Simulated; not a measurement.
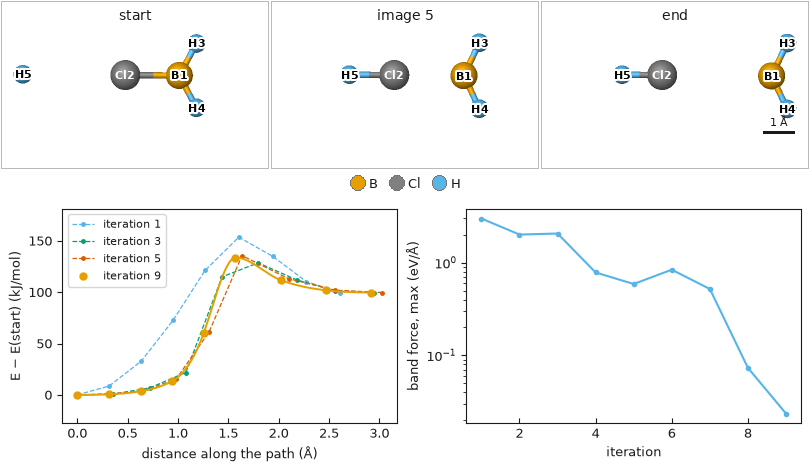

A nudged-elastic-band calculation for BH3Cl (multiplicity 2), made up at the start of BH2Cl and H. Images are numbered from 0 (start) to 8 (end). The plot follows the band through its iterations. Style: ball-and-stick. Shown face on.

Method: UKS B3LYP-D4/def2-mTZVP.

Input file:
```yaml
crystal:
  periodic: [false, false, false]
  atoms:
    - { symbol: B, position_ang: [0.0, -0.000138, -0.203492] }
    - { symbol: Cl, position_ang: [0.0, -0.004653, 1.548285] }
    - { symbol: H, position_ang: [1.043988, 0.001409, -0.759488] }
    - { symbol: H, position_ang: [-1.043988, 0.001409, -0.759488] }
    - { symbol: H, position_ang: [0.0, 0.001972, 4.874183] }
magnetization:
  spin_polarized: true
  initial_magnetization: 1
basis:
  gaussian: { orbitals: def2-mTZVP }
hamiltonian:
  xc: b3lyp
  dispersion: d4
neb:
  order_check: false
  images: 7
  f_tol: 0.05
  max_iterations: 60
  final_atoms:
    - { symbol: B, position_ang: [0.0, 0.00053944, -0.5384179] }
    - { symbol: Cl, position_ang: [0.0, -0.00075707, 3.01355086] }
    - { symbol: H, position_ang: [1.070887, 0.00072408, -1.04425887] }
    - { symbol: H, position_ang: [-1.070887, 0.00072408, -1.04425887] }
    - { symbol: H, position_ang: [0.0, -0.00123153, 4.31338478] }
  initial_path:
    images:
      - { positions_ang: [[0.0, -0.000138, -0.203492], [0.0, -0.004653, 1.548285], [1.043988, 0.001409, -0.759488], [-1.043988, 0.001409, -0.759488], [0.0, 0.001972, 4.874183]] }
      - { positions_ang: [[0.0, -5.133e-05, -0.15261899], [0.0, -0.0035548, 1.68871374], [1.040616, 0.00114198, -0.71836599], [-1.040616, 0.00114198, -0.71836599], [0.0, 0.00132117, 4.60063723]] }
      - { positions_ang: [[0.0, 3.535e-05, -0.10174599], [0.0, -0.0024566, 1.82914249], [1.037244, 0.00087496, -0.67724398], [-1.037244, 0.00087496, -0.67724398], [0.0, 0.00067034, 4.32709146]] }
      - { positions_ang: [[0.0, 0.00012202, -0.05087298], [0.0, -0.0013584, 1.96957123], [1.033872, 0.00060794, -0.63612197], [-1.033872, 0.00060794, -0.63612197], [0.0, 1.951e-05, 4.0535457]] }
      - { positions_ang: [[0.0, 0.00020869, 2.0e-08], [0.0, -0.00026021, 2.10999997], [1.0305, 0.00034092, -0.59499996], [-1.0305, 0.00034092, -0.59499996], [0.0, -0.00063132, 3.77999993]] }
      - { positions_ang: [[0.0, 0.00029138, -0.13460446], [0.0, -0.00038442, 2.33588769], [1.04059675, 0.00043671, -0.70731469], [-1.04059675, 0.00043671, -0.70731469], [0.0, -0.00078138, 3.91334614]] }
      - { positions_ang: [[0.0, 0.00037407, -0.26920894], [0.0, -0.00050864, 2.56177542], [1.0506935, 0.0005325, -0.81962941], [-1.0506935, 0.0005325, -0.81962941], [0.0, -0.00093143, 4.04669235]] }
      - { positions_ang: [[0.0, 0.00045675, -0.40381342], [0.0, -0.00063285, 2.78766314], [1.06079025, 0.00062829, -0.93194414], [-1.06079025, 0.00062829, -0.93194414], [0.0, -0.00108148, 4.18003856]] }
      - { positions_ang: [[0.0, 0.00053944, -0.5384179], [0.0, -0.00075707, 3.01355086], [1.070887, 0.00072408, -1.04425887], [-1.070887, 0.00072408, -1.04425887], [0.0, -0.00123153, 4.31338478]] }
```

Command:
```bash
dft run input.yaml --threads 1 --pin off --max-ram 2048MiB --backend cpu --events-out ev --progress --plain --runs-dir out
```

### Did the band converge, and can the barrier be trusted?

The run is converged, with reservations. The band converged in 9 iterations. The largest component of the band force went from 3 to 0.024 eV/Å. The climbing image converged on the top of the path. Its vibrational analysis gives 2 imaginary modes over 30i cm⁻¹, so it isn't confirmed as a transition state. The first iteration put the highest image at 153.6 kJ/mol. The highest point, image 5, lies 133.7 kJ/mol above the start and 34.0 kJ/mol above the end; the end is at +99.7 kJ/mol relative to the start.

Limits of the set-up: the start holds two separate molecules, 3.3 Å apart at their closest, whose relative position is a soft coordinate.

Wall time of the runs: B3LYP-D4/def2-mTZVP vibrational analysis, 20 s; B3LYP-D4/def2-mTZVP path search (5 atoms), 1.8 min. They ran on one thread of Arm Neoverse V2. The times give a sense of scale, and aren't a controlled comparison. The hosts were shared, so the times are rough. The program was a development build.
